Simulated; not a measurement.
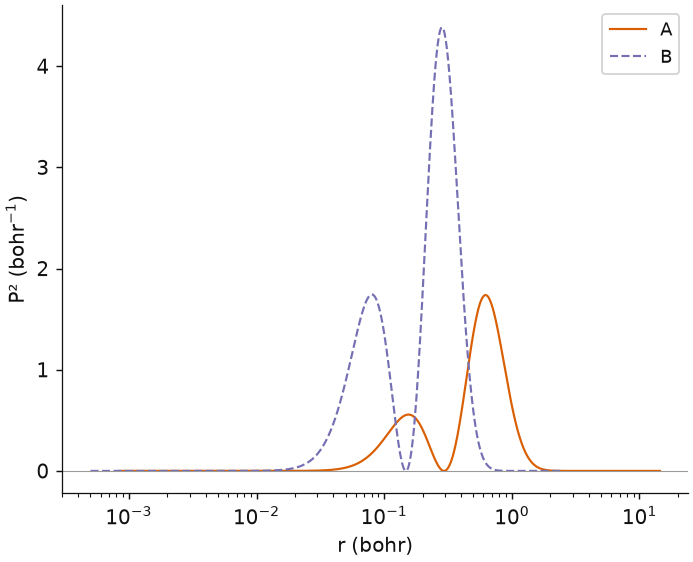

Two nuclei with the same 60 electrons, [Xe] 4f4 6s2 (4f5/2: 4), were computed: Fm⁴⁰⁺; Nd. Computed with the in-house radial solver: Dirac Kohn-Sham, PBE, spin-unpolarised, spherical densities, finite nucleus.

The plot shows P² of the 4d5/2 orbital in both runs (large components where relativistic).

**Which curve belongs to which run?**

A is Nd (⟨r⟩ = 0.712 bohr, eigenvalue −114.7 eV); B is Fm⁴⁰⁺ (⟨r⟩ = 0.297 bohr, eigenvalue −2526 eV). The larger nuclear charge pulls the orbital in.

Timing: of two timed runs behind this, the shorter took 0.13 s of wall time and the longer 0.15 s, on one thread (processor not recorded).
